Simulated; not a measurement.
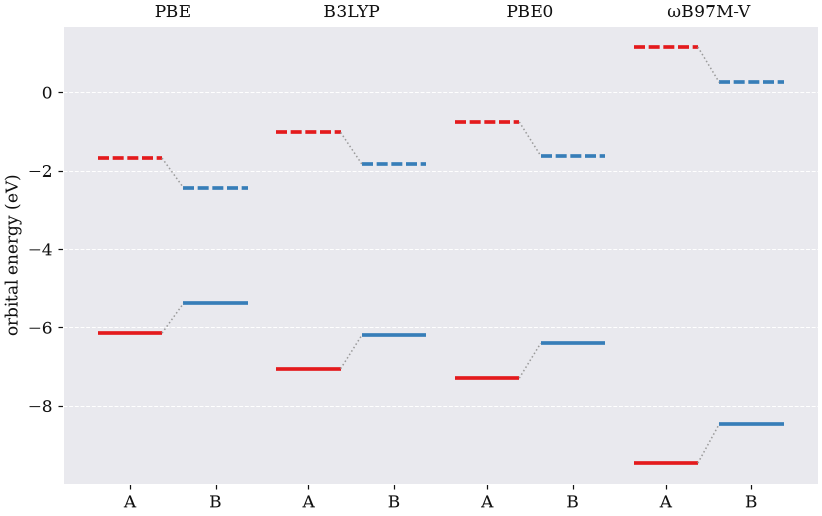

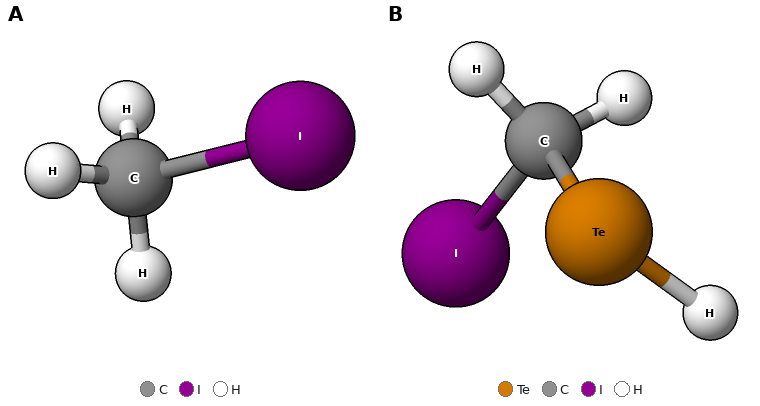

One change: A, CH₃I (SMILES CI), becomes B, CH₃ITe (SMILES [TeH]CI). H on C is replaced by TeH. HOMO (solid) and LUMO (dashed) computed in def2-TZVPP at PBE0-D4/def2-TZVP geometries, both minima by their frequencies, gas phase. Empty levels above zero depend strongly on the basis.

> What does the change do to HOMO and LUMO?

PBE: the HOMO rises by 0.76 eV, the LUMO falls by 0.76 eV, and the separation goes from 4.47 to 2.95 eV. B3LYP: the HOMO rises by 0.87 eV, the LUMO falls by 0.82 eV, and the separation goes from 6.03 to 4.35 eV. PBE0: the HOMO rises by 0.89 eV, the LUMO falls by 0.86 eV, and the separation goes from 6.54 to 4.79 eV. ωB97M-V: the HOMO rises by 1.00 eV, the LUMO falls by 0.90 eV, and the separation goes from 10.62 to 8.71 eV.

> Do the functionals agree on the effect?

They agree on the direction for both levels; the HOMO shift lies between 0.76 and 1.00 eV and the LUMO shift between −0.90 and −0.76 eV, while the separations themselves differ by up to 6.2 eV between functionals.

Note: core potentials past krypton; spin-orbit coupling is left out, and with Te and I it can shift these values.
